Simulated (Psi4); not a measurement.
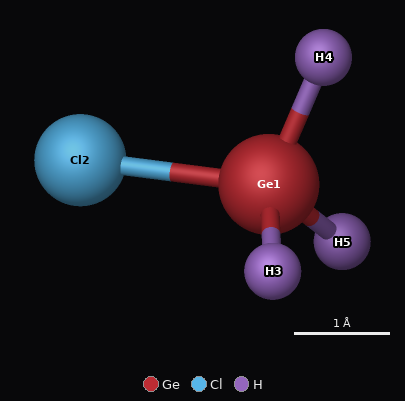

**Figure 1.** The structure as given in the input (ball-and-stick view, seen at a tilt; atoms are numbered from 1 in the order of the input). Sticks mark near contacts. Bond lengths as drawn: Cl–Ge 2.09 Å and Ge–H 1.50 Å.

## Run report: GeH$_{3}$Cl, single-point calculation

The run: single-point calculation of GeH$_{3}$Cl, multiplicity 3, SMILES [H][Ge]([H])([H])[Cl]. Method and program: revPBE/cc-pVTZ, UKS (Psi4 1.11).

The run did not end well. The geometry is that of the parent species in another charge or spin state. The geometry comes from this level: GFN2-xTB.

**Input (run.py)**
```python
import numpy as np
from ase.calculators.psi4 import Psi4
from ase.io import read

mol = read('clgeh3.xyz')
calc = Psi4(atoms=mol, method='revpbe', basis='cc-pVTZ', memory='1600MB', num_threads=1, charge=0, multiplicity=3, label='psi4-calc', reference='uks')
calc.psi4.set_options({'puream': True, 'e_convergence': 1e-09, 'd_convergence': 1e-06, 'scf_type': 'pk', 'dft_radial_points': 99, 'dft_spherical_points': 590, 'maxiter': 150, 'level_shift': 0.3, 'level_shift_cutoff': 1e-09})
mol.calc = calc

print(f'energy: {mol.get_potential_energy():.6f} eV')
```

**File clgeh3.xyz**
```
5
ClGeH3
Ge    -0.000930     0.001050    -0.125220
Cl     0.012430    -0.018860     1.959980
H      1.414720     0.010340    -0.620760
H     -0.717310     1.232700    -0.593990
H     -0.708910    -1.225240    -0.620000
```

Run as:
```bash
python run.py
```

**What the program printed**
```
=> Loading Basis Set <=

    Name: CC-PVTZ
    Role: ORBITAL
    Keyword: BASIS

         ---------------------------------------------------------
                                   SCF
                              UKS Reference
                        1 Threads,   1525 MiB Core
         ---------------------------------------------------------

  ==> Geometry <==

    Molecular point group: c1
    Full point group: C1

    Geometry (in Angstrom), charge = 0, multiplicity = 3:

       Center              X                  Y                   Z               Mass
    ------------   -----------------  -----------------  -----------------  -----------------
         GE          -0.004096071458     0.006089213423    -0.638408598155    73.921177761000
         CL           0.009263928542    -0.013820786577     1.446791401845    34.968852682000
         H            1.411553928542     0.015379213423    -1.133948598155     1.007825032230
         H           -0.720476071458     1.237739213423    -1.107178598155     1.007825032230
         H           -0.712076071458    -1.220200786577    -1.133188598155     1.007825032230

  Running in c1 symmetry.

  Rotational constants: A =      2.76947  B =      0.15297  C =      0.15296 [cm^-1]
  Rotational constants: A =  83026.47914  B =   4585.77946  C =   4585.63697 [MHz]
  Nuclear repulsion =  181.749033709909241

  Charge       = 0
  Multiplicity = 3
  Electrons    = 52
  Nalpha       = 27
  Nbeta        = 25

  ==> Algorithm <==

  SCF Algorithm Type is PK.
  DIIS enabled.
  MOM disabled.
  Fractional occupation disabled.
  Guess Type is SAD.
  Energy threshold   = 1.00e-09
  Density threshold  = 1.00e-06
  Integral threshold = 1.00e-12

  ==> Primary Basis <==

  Basis Set: CC-PVTZ
    Blend: CC-PVTZ
    Number of shells: 45
    Number of basis functions: 119
    Number of Cartesian functions: 133
    Spherical Harmonics?: true
    Max angular momentum: 3

  ==> DFT Potential <==

   => LibXC <=

    Version 7.1.2

   => Composite Functional: REVPBE <=

    revPBE GGA Exchange-Correlation Functional

    Deriv               =              1
    GGA                 =           TRUE
    Meta                =          FALSE

    Exchange Hybrid     =          FALSE
    MP2 Hybrid          =          FALSE

   => Exchange Functionals <=

    1.0000   XC_GGA_X_PBE_R

   => Correlation Functionals <=

    1.0000     XC_GGA_C_PBE

   => LibXC Density Thresholds  <==

    XC_GGA_C_PBE:  1.00E-12
    XC_GGA_X_PBE_R:  1.00E-15

   => Molecular Quadrature <=

    Radial Scheme          =       TREUTLER
    Pruning Scheme         =           NONE
    Nuclear Scheme         =       TREUTLER

    Blocking Scheme        =         OCTREE
    BS radius alpha        =              1
    Pruning alpha          =              1
    Radial Points          =             99
    Spherical Points       =            590
    Total Points           =         277403
    Total Blocks           =           2084
    Max Points             =            256
    Max Functions          =            119
    Weights Tolerance      =       1.00E-15

  ==> Integral Setup <==

  Using in-core PK algorithm.
   Calculation information:
      Number of atoms:                   5
      Number of AO shells:              45
      Number of primitives:            203
      Number of atomic orbitals:       133
      Number of basis functions:       119

      Integral cutoff                 1.00e-12
      Number of threads:                 1

  Performing in-core PK
  Using 50986740 doubles for integral storage.
  We computed 533425 shell quartets total.
  Whereas there are 536130 unique shell quartets.

  ==> DiskJK: Disk-Based J/K Matrices <==

    J tasked:                  Yes
    K tasked:                   No
    wK tasked:                  No
    Memory [MiB]:             1029
    Schwarz Cutoff:          1E-12

  Cached 12.5% of DFT collocation blocks in 0.106 [GiB].

  Minimum eigenvalue in the overlap matrix is 1.9622927887E-03.
  Reciprocal condition number of the overlap matrix is 3.8718927350E-04.
    Using symmetric orthogonalization.

  ==> Pre-Iterations <==

  SCF Guess: Superposition of Atomic Densities via on-the-fly atomic UHF (no occupation information).

   -------------------------
    Irrep   Nso     Nmo
   -------------------------
     A        119     119
   -------------------------
    Total     119     119
   -------------------------

  ==> Iterations <==

                        Total Energy        Delta E     RMS |[F,P]|

   @UKS iter SAD: -2535.91303961693211   -2.53591e+03   0.00000e+00
   @UKS iter   1: -2536.91177954512023   -9.98740e-01   2.04509e-02 DIIS/ADIIS/SHIFT
   @UKS iter   2: -2531.66238365674644    5.24940e+00   5.10347e-02 DIIS/ADIIS/SHIFT
   @UKS iter   3: -2538.04134743871236   -6.37896e+00   1.10293e-02 DIIS/ADIIS/SHIFT
   @UKS iter   4: -2538.57696397844165   -5.35617e-01   1.84111e-03 DIIS/ADIIS/SHIFT
   @UKS iter   5: -2538.59753598841462   -2.05720e-02   5.05838e-04 DIIS/ADIIS/SHIFT
   @UKS iter   6: -2538.60027986316618   -2.74387e-03   1.72172e-04 DIIS/ADIIS/SHIFT
   @UKS iter   7: -2538.60132220666628   -1.04234e-03   1.04588e-04 DIIS/ADIIS/SHIFT
   @UKS iter   8: -2538.60183128587823   -5.09079e-04   6.90950e-05 DIIS/SHIFT
   @UKS iter   9: -2538.60212474055152   -2.93455e-04   5.36149e-05 DIIS/SHIFT
[... 131 lines of further cycles ...]
   @UKS iter 141: -2538.60259900027631    5.56915e-08   3.47500e-06 DIIS/SHIFT
   @UKS iter 142: -2538.60259897329843    2.69779e-08   4.10734e-06 DIIS/SHIFT
   @UKS iter 143: -2538.60259892505655    4.82419e-08   4.85631e-06 DIIS/SHIFT
   @UKS iter 144: -2538.60259909511751   -1.70061e-07   3.14518e-06 DIIS/SHIFT
   @UKS iter 145: -2538.60259905189650    4.32210e-08   4.14176e-06 DIIS/SHIFT
   @UKS iter 146: -2538.60259920652925   -1.54633e-07   2.38483e-06 DIIS/SHIFT
   @UKS iter 147: -2538.60259930493521   -9.84060e-08   8.63517e-07 DIIS/SHIFT
   @UKS iter 148: -2538.60259934387068   -3.89355e-08   6.94516e-07 DIIS/SHIFT
   @UKS iter 149: -2538.60259923216699    1.11704e-07   3.85476e-06 DIIS/SHIFT
   @UKS iter 150: -2538.60259931101427   -7.88473e-08   2.93780e-06 DIIS/SHIFT

PsiException: Could not converge SCF iterations in 150 iterations.

  Failed to converge.
```

**Standard output**
```
Traceback (most recent call last):
  [frames left out]
psi4.driver.p4util.exceptions.SCFConvergenceError: Could not converge SCF iterations in 150 iterations.
```

**Outcome**

```tsv
quantity	value
outcome	not converged
hardware	1 thread of Intel Xeon (Granite Rapids), 12 GiB of memory available, shared host
wall time	5.7 min
peak memory	1.6 GiB
```

**Diagnosis**

The run did not converge: “psi4.driver.p4util.exceptions.SCFConvergenceError: Could not converge SCF iterations in 150 iterations.” Its last values are not results. The record of the run, not the program, notes: occupations held by overlap or a lasting level shift; may not be the lowest state.
